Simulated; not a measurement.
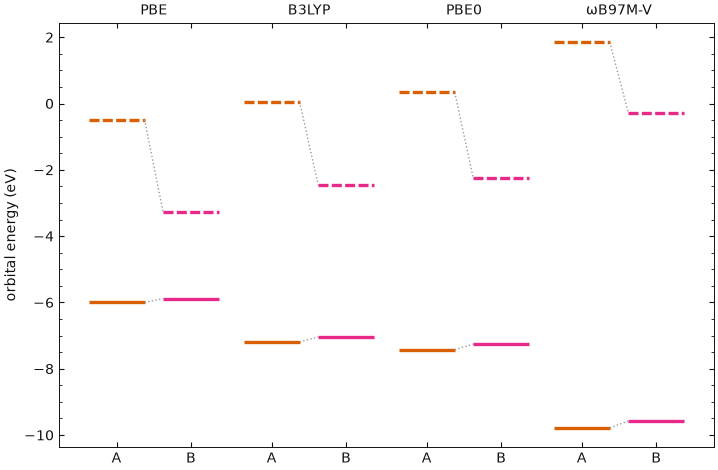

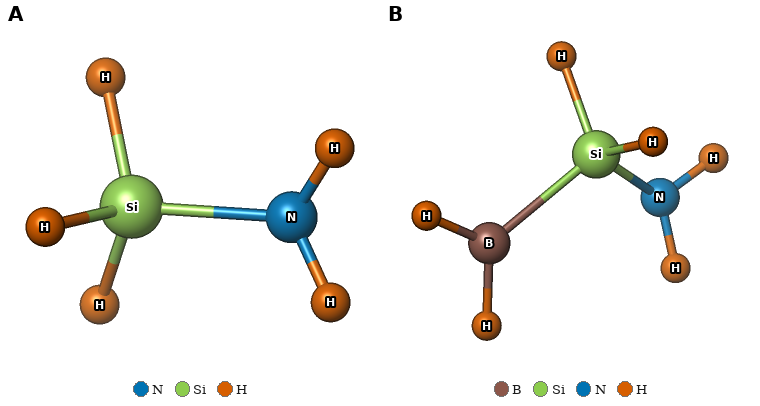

One change: A, SiNH₅ (SMILES N[SiH3]), becomes B, BSiNH₆ (SMILES B[SiH2]N). H on Si is replaced by BH₂. HOMO (solid) and LUMO (dashed) computed in def2-TZVPP at PBE0-D4/def2-TZVP geometries, both minima by their frequencies, gas phase. Empty levels above zero depend strongly on the basis.

What does the change do to HOMO and LUMO?

PBE: the HOMO rises by 0.11 eV, the LUMO falls by 2.78 eV, and the separation goes from 5.51 to 2.62 eV. B3LYP: the HOMO rises by 0.15 eV, the LUMO falls by 2.51 eV, and the separation goes from 7.25 to 4.58 eV. PBE0: the HOMO rises by 0.16 eV, the LUMO falls by 2.59 eV, and the separation goes from 7.76 to 5.01 eV. ωB97M-V: the HOMO rises by 0.20 eV, the LUMO falls by 2.14 eV, and the separation goes from 11.63 to 9.29 eV.

Do the functionals agree on the effect?

They agree on the direction for both levels; the HOMO shift lies between 0.11 and 0.20 eV and the LUMO shift between −2.78 and −2.14 eV, while the separations themselves differ by up to 6.7 eV between functionals.
